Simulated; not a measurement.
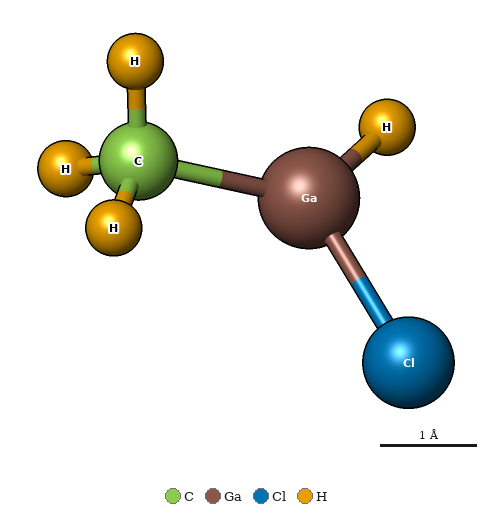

*The structure (ball-and-stick view, seen at a tilt). Sticks mark near contacts.*

Bond lengths as drawn: Cl–Ga 2.18 Å, C–Ga 1.97 Å, C–H 1.11 Å and Ga–H 1.57 Å.

**Run report: CH4ClGa, frequency calculation**

The run: frequency calculation of CH4ClGa, SMILES [CH3][GaH][Cl]. Method and program: PBE/def2-SVP, RKS.

The geometry was optimised with PBE/def2-SVP. Figures and captions count atoms from 1; the log counts them from 0 in places.

### Input
```yaml
crystal:
  periodic: [false, false, false]
  atoms:
    - {symbol: C, position_ang: [-0.737177, 0.593210, -0.201310]}
    - {symbol: Ga, position_ang: [0.850935, -0.541571, 0.036807]}
    - {symbol: Cl, position_ang: [0.877719, -1.815025, 1.809942]}
    - {symbol: H, position_ang: [-0.432948, 1.656422, -0.287482]}
    - {symbol: H, position_ang: [-1.438414, 0.479686, 0.646509]}
    - {symbol: H, position_ang: [-1.255405, 0.316700, -1.142610]}
    - {symbol: H, position_ang: [2.135291, -0.689323, -0.861856]}
basis:
  gaussian: {orbitals: def2-SVP}
hamiltonian: {xc: {name: PBE}}
phonons: {temperatures: {t_min: 298.15, t_max: 298.15, t_step: 1}}
```

Machine: 1 thread of Arm Neoverse V2, 112 GiB of memory available, shared host.

Run as:
```bash
dft run run.yaml --threads 1 --pin off --max-ram 3480MiB --events-out events.jsonl --progress --plain --runs-dir runs
```

### Output
```
Functional definition: PBE
  name "PBE"
  parameter kappa = 0.804
  parameter beta = 0.06672455060314922
  exchange = pbe_x(kappa = kappa, mu = beta*pi^2/3)
  correlation = pbe_c(beta = beta)
940 factors; their error is unknown
mean field evaluation 1: about -65969.7711 eV, gradient 6.2e1 eV
mean field evaluation 2: about -65953.3851 eV, gradient 9.5e1 eV
mean field evaluation 4: about -65978.1364 eV, gradient 3.8e0 eV
mean field evaluation 8: about -65978.1837 eV, gradient 2.9e-1 eV
mean field evaluation 16: about -65978.1404 eV, gradient 8.0e-5 eV
mean field -65978.14044789 eV, -2424.6519398701 hartree, gradient 1.1e-5 eV, S^2 0.000000; 0 other end points of the search recorded, 0 dependent functions left out
the calculation of the forces begins
reference -65978.14048373 eV, -2424.6519411871 hartree; 29, 29 occupied and 55, 55 virtual orbitals, 940 factors
these checks for a lower state are left out or cut short: stability, starts, cluster_reference, orbital_swaps, neighbouring_geometries, increment
940 factors; their error is unknown
mean field -65978.14032952 eV, -2424.6519355202 hartree, gradient 1.6e-6 eV, S^2 0.000000; 0 other end points of the search recorded, 0 dependent functions left out
[... from here on the field's lines of each further geometry are left out, up to the last ...]
the calculation of the forces begins
reference -65978.14046781 eV, -2424.6519406022 hartree; 29, 29 occupied and 55, 55 virtual orbitals, 940 factors
these checks for a lower state are left out or cut short: stability, starts, cluster_reference, orbital_swaps, neighbouring_geometries, increment
940 factors; their error is unknown
mean field -65978.14043233 eV, -2424.6519392981 hartree, gradient 8.9e-7 eV, S^2 0.000000; 0 other end points of the search recorded, 0 dependent functions left out
the calculation of the forces begins
reference -65978.14046816 eV, -2424.6519406152 hartree; 29, 29 occupied and 55, 55 virtual orbitals, 940 factors
WARN: phonons: modes at or below zero, which the zero-point energy, F, S and C_V leave out: 1, the lowest at -10.97 cm⁻¹. A minimum has none, and a first-order saddle one
Total energy: -65978.14048373 eV, -2424.6519411871 hartree
Atom 0 at    -0.737177     0.593210    -0.201310 Å, force    -0.000978     0.000299     0.000493 eV/Å
Atom 1 at     0.850935    -0.541571     0.036807 Å, force     0.000560    -0.000709     0.000693 eV/Å
Atom 2 at     0.877719    -1.815025     1.809942 Å, force    -0.000032     0.000785    -0.001175 eV/Å
Atom 3 at    -0.432948     1.656422    -0.287482 Å, force     0.000315    -0.000445     0.000024 eV/Å
Atom 4 at    -1.438414     0.479686     0.646509 Å, force    -0.000547     0.000440    -0.000152 eV/Å
Atom 5 at    -1.255405     0.316700    -1.142610 Å, force     0.000351    -0.000201     0.000185 eV/Å
Atom 6 at     2.135291    -0.689323    -0.861856 Å, force     0.000332    -0.000169    -0.000067 eV/Å
Dipole moment:    -0.155648     0.331846    -0.336091 e Å
Vibrations: -10.97 142.87 393.64 398.46 562.89 582.83 688.46 750.44 1165.79 1371.20 1378.23 1928.09 2979.22 3074.65 3107.53 cm⁻¹, zero-point energy 1.148360 eV
```

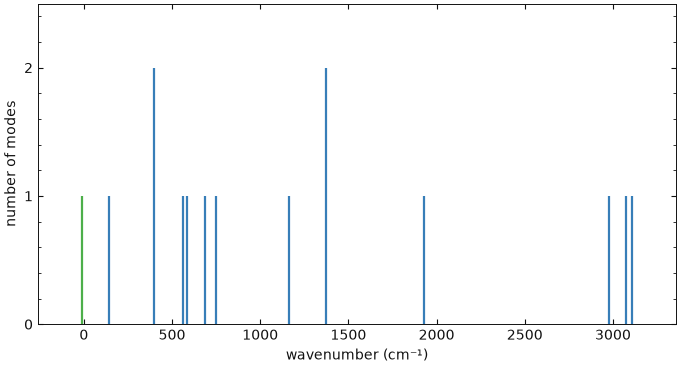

*Harmonic vibrational wavenumbers from the force constants; neighbouring modes closer than 14 cm⁻¹ are counted in one stick, and imaginary ones are drawn at negative wavenumbers.*

15 modes from 11i to 3108 cm⁻¹, 1 imaginary beyond 8i (11i cm⁻¹): not a clean minimum; so soft a mode can be a shallow saddle, an incomplete relaxation or noise of the force constants.

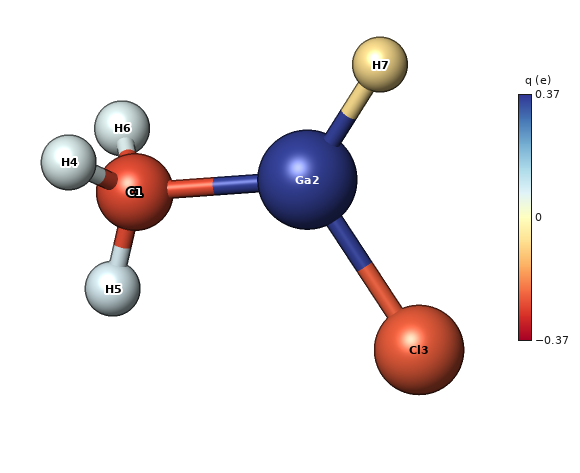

*Mulliken charges, as the colour of each atom (ball-and-stick view, seen at a tilt; atoms are numbered from 1 in the order of the input; Mulliken charges depend strongly on the basis).*

By element: C −0.26, Ga +0.35, Cl −0.24 and H −0.07 to +0.08 e.

### Results in brief

```tsv
quantity	value
outcome	converged
total energy	−2424.651941 hartree
basis functions	84
largest force	0.001 eV/Å
zero-point energy	0.042201 hartree
dipole moment	2.39 D
wavenumbers, lowest and highest	11i and 3108 cm⁻¹
wall time	52 s
peak memory	0.12 GiB
```
